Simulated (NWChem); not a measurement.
# Run report: AlNH₆, single-point calculation

AlNH₆, computed with r2SCAN/6-311+G**, RKS, dispersion D3(BJ) (NWChem 7.3.0).

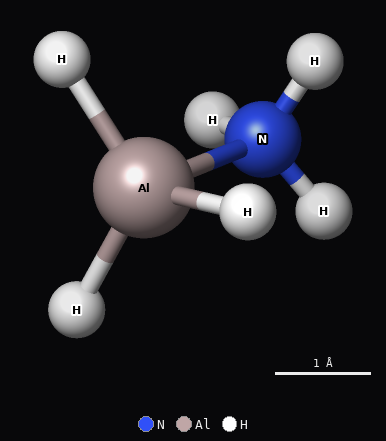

Fig. 1: The input geometry (ball-and-stick view, seen at a tilt). Sticks mark near contacts. Bond lengths as drawn: Al–H 1.60 Å, Al–N 2.06 Å and H–N 1.01 Å.

**Key numbers**

| quantity | value |
| --- | --- |
| outcome | converged |
| total energy | −300.756708 hartree |
| dispersion energy | −0.001027 hartree |
| hardware | 1 thread of Intel Xeon @ 2.50GHz (Skylake/Cascade Lake), 16 GiB of memory available, shared host |
| wall time | 22 s |
| peak memory | 0.12 GiB |

**Input**
```
start sp
title "AlH6N"
memory 2200 mb

geometry noautosym nocenter noautoz
  N    -0.296840   -0.090960   -0.940760
  Al    0.320660    0.098240    1.016240
  H     0.197060    0.559940   -1.542760
  H    -1.290440    0.095840   -1.028560
  H    -0.124140   -1.028860   -1.287860
  H    -0.072640    1.632640    1.263540
  H     1.875360   -0.245860    0.830640
  H    -0.609040   -1.020960    1.689540
end

basis "ao basis" spherical bse
  * library 6-311+G**
end

dft
  xc r2scan
  disp vdw 4
  grid fine
  convergence energy 1e-08
  maxiter 100
  mulliken
  print low
end

task dft energy
```

Command:
```bash
nwchem sp.nw > sp.out
```

**Output**
```
Northwest Computational Chemistry Package (NWChem) 7.3.0
             --------------------------------------------------------

           Job information
           ---------------

    nwchem branch   = 7.3.0
    use scalapack   = T
    input           = sp.nw
    prefix          = sp.
    data base       = ./sp.db
    status          = startup
    nproc           =        1

           Memory information
           ------------------

    heap     =     72089594 doubles =      550.0 Mbytes
    stack    =     72089599 doubles =      550.0 Mbytes
    global   =    144179200 doubles =     1100.0 Mbytes (distinct from heap & stack)
    total    =    288358393 doubles =     2200.0 Mbytes
    verify   = yes
    hardfail = no

           Directory information
           ---------------------

  0 permanent = .
  0 scratch   = .

                                NWChem Input Module
                                -------------------

                                       AlH6N
                                       -----

 Scaling coordinates for geometry "geometry" by  1.889725989
 (inverse scale =  0.529177249)

                             Geometry "geometry" -> ""
                             -------------------------

 Output coordinates in angstroms (scale by  1.889725989 to convert to a.u.)

  No.       Tag          Charge          X              Y              Z
 ---- ---------------- ---------- -------------- -------------- --------------
    1 N                    7.0000    -0.29684000    -0.09096000    -0.94076000
    2 Al                  13.0000     0.32066000     0.09824000     1.01624000
    3 H                    1.0000     0.19706000     0.55994000    -1.54276000
    4 H                    1.0000    -1.29044000     0.09584000    -1.02856000
    5 H                    1.0000    -0.12414000    -1.02886000    -1.28786000
    6 H                    1.0000    -0.07264000     1.63264000     1.26354000
    7 H                    1.0000     1.87536000    -0.24586000     0.83064000
    8 H                    1.0000    -0.60904000    -1.02096000     1.68954000

      Atomic Mass
      -----------

      N                 14.003070
      Al                26.981540
      H                  1.007825

 Effective nuclear repulsion energy (a.u.)      62.1065110181

            Nuclear Dipole moment (a.u.)
            ----------------------------
        X                 Y               Z
 ---------------- ---------------- ----------------
     3.9057990568     1.1964611124    12.3783477320

            XYZ format geometry
            -------------------
     8
 geometry
 N                    -0.29684000    -0.09096000    -0.94076000
 Al                    0.32066000     0.09824000     1.01624000
 H                     0.19706000     0.55994000    -1.54276000
 H                    -1.29044000     0.09584000    -1.02856000
 H                    -0.12414000    -1.02886000    -1.28786000
 H                    -0.07264000     1.63264000     1.26354000
 H                     1.87536000    -0.24586000     0.83064000
 H                    -0.60904000    -1.02096000     1.68954000

 ==============================================================================
                                internuclear distances
 ------------------------------------------------------------------------------
       center one      |      center two      | atomic units |  angstroms
 ------------------------------------------------------------------------------
    2 Al               |   1 N                |     3.89437  |     2.06081
    3 H                |   1 N                |     1.91787  |     1.01490
    4 H                |   1 N                |     1.91772  |     1.01481
    5 H                |   1 N                |     1.91783  |     1.01487
    6 H                |   2 Al               |     3.02959  |     1.60319
    7 H                |   2 Al               |     3.02943  |     1.60310
    8 H                |   2 Al               |     3.02963  |     1.60321
 ------------------------------------------------------------------------------
                         number of included internuclear distances:          7
 ==============================================================================

 ==============================================================================
                                 internuclear angles
 ------------------------------------------------------------------------------
        center 1       |       center 2       |       center 3       |  degrees
 ------------------------------------------------------------------------------
    2 Al               |   1 N                |   3 H                |   111.01
    2 Al               |   1 N                |   4 H                |   111.02
    2 Al               |   1 N                |   5 H                |   111.02
    3 H                |   1 N                |   4 H                |   107.88
    3 H                |   1 N                |   5 H                |   107.88
    4 H                |   1 N                |   5 H                |   107.89
    1 N                |   2 Al               |   6 H                |    99.26
    1 N                |   2 Al               |   7 H                |    99.26
    1 N                |   2 Al               |   8 H                |    99.26
    6 H                |   2 Al               |   7 H                |   117.47
    6 H                |   2 Al               |   8 H                |   117.46
    7 H                |   2 Al               |   8 H                |   117.46
 ------------------------------------------------------------------------------
                            number of included internuclear angles:         12
 ==============================================================================

 Summary of "ao basis" -> "" (spherical)
 ------------------------------------------------------------------------------
       Tag                 Description            Shells   Functions and Types
 ---------------- ------------------------------  ------  ---------------------
 *                         6-311+G**                  on all atoms

                                 NWChem DFT Module
                                 -----------------

                                       AlH6N

                      Basis "ao basis" -> "ao basis" (spherical)
                      -----
  [basis functions not shown]

 Summary of "ao basis" -> "ao basis" (spherical)
 ------------------------------------------------------------------------------
       Tag                 Description            Shells   Functions and Types
 ---------------- ------------------------------  ------  ---------------------
 N                         6-311+G**                10       22   5s4p1d
 Al                        6-311+G**                14       30   7s6p1d
 H                         6-311+G**                 4        6   3s1p

  Caching 1-el integrals
   Time after variat. SCF:      0.5

     ---------------------------------------------
      Total Density - Mulliken Population Analysis
     ---------------------------------------------

    Atom       Charge   Shell Charges
 -----------   ------   -------------------------------------------------------
    1 N    7     7.78   1.09  0.90  0.78  0.88  1.94  0.65  1.49 -0.02  0.06  0.01
    2 Al  13    12.47   0.79  1.18  0.99  1.00  0.78  0.39  2.11  3.82  0.51  0.68  0.03  0.11 -0.04  0.12
    3 H    1     0.64   0.22  0.33  0.05  0.03
    4 H    1     0.64   0.22  0.33  0.05  0.03
    5 H    1     0.64   0.22  0.33  0.05  0.03
    6 H    1     1.28   0.24  0.62  0.41  0.01
    7 H    1     1.28   0.24  0.62  0.41  0.01
    8 H    1     1.28   0.24  0.62  0.41  0.01
   Time prior to 1st pass:      0.5

           Memory utilization after 1st SCF pass:
           Heap Space remaining (MW):       36.64            36638146
          Stack Space remaining (MW):       72.09            72088892

   convergence    iter        energy       DeltaE   RMS-Dens  Diis-err    time
 ---------------- ----- ----------------- --------- --------- ---------  ------
 d= 0,ls=0.0,diis     1   -300.7320897339 -3.63D+02  5.25D-03  4.44D-01     3.6
 d= 0,ls=0.0,diis     2   -300.7544430625 -2.24D-02  2.12D-03  2.10D-02     6.0
 d= 0,ls=0.0,diis     3   -300.7547484762 -3.05D-04  8.20D-04  1.93D-02     8.6
 d= 0,ls=0.0,diis     4   -300.7566067743 -1.86D-03  1.55D-04  9.20D-04    11.0
 d= 0,ls=0.0,diis     5   -300.7567076217 -1.01D-04  2.56D-05  3.44D-06    13.5
 d= 0,ls=0.0,diis     6   -300.7567081381 -5.16D-07  4.58D-06  4.15D-07    15.9
 d= 0,ls=0.0,diis     7   -300.7567081768 -3.88D-08  9.85D-07  5.96D-09    18.4
 d= 0,ls=0.0,diis     8   -300.7567081775 -6.97D-10  2.08D-07  1.41D-10    20.8

         Total DFT energy =     -300.756708177544
      One electron energy =     -538.437262071186
           Coulomb energy =      203.319747412805
    Exchange-Corr. energy =      -27.744677838528
 Nuclear repulsion energy =       62.106511018064

    Dispersion correction =       -0.001026698699

 Numeric. integr. density =       25.999999141338

     Total iterative time =     20.4s

     ---------------------------------------------
      Total Density - Mulliken Population Analysis
     ---------------------------------------------

    Atom       Charge   Shell Charges
 -----------   ------   -------------------------------------------------------
    1 N    7     7.67   1.10  0.90  0.79  0.86  1.84  0.68  1.39 -0.01  0.10  0.02
    2 Al  13    12.46   0.79  1.18  0.98  1.01  0.70  0.35  2.13  3.78  0.61  0.74  0.04  0.16 -0.15  0.13
    3 H    1     0.70   0.27  0.39 -0.00  0.04
    4 H    1     0.70   0.27  0.39 -0.00  0.04
    5 H    1     0.70   0.27  0.39 -0.00  0.04
    6 H    1     1.26   0.24  0.59  0.43  0.01
    7 H    1     1.26   0.24  0.59  0.43  0.01
    8 H    1     1.26   0.24  0.59  0.43  0.01

     -------------------------------------------
      Total Density - Lowdin Population Analysis
     -------------------------------------------

    Atom       Charge   Shell Charges
 -----------   ------   -------------------------------------------------------
    1 N    7     7.13   1.04  0.94  0.78  0.61  1.69  0.39  1.27  0.09  0.31  0.03
    2 Al  13    12.78   0.90  1.08  0.94  1.01  0.44  0.28  2.29  3.49  0.74  0.86  0.12  0.15  0.25  0.22
    3 H    1     0.89   0.27  0.38  0.11  0.13
    4 H    1     0.89   0.27  0.38  0.11  0.13
    5 H    1     0.89   0.27  0.38  0.11  0.13
    6 H    1     1.14   0.25  0.52  0.36  0.01
    7 H    1     1.14   0.25  0.52  0.36  0.01
    8 H    1     1.14   0.25  0.52  0.36  0.01

 Task  times  cpu:       20.8s     wall:       20.8s
 Total times  cpu:       20.8s     wall:       20.8s
```

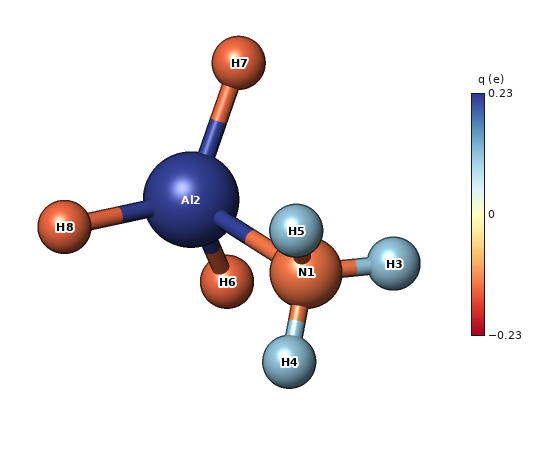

Fig. 2: Löwdin charges, as the colour of each atom (ball-and-stick view, seen at a tilt; atoms are numbered from 1 in the order of the input). By element: N −0.13, Al +0.22 and H −0.14 to +0.11 e.
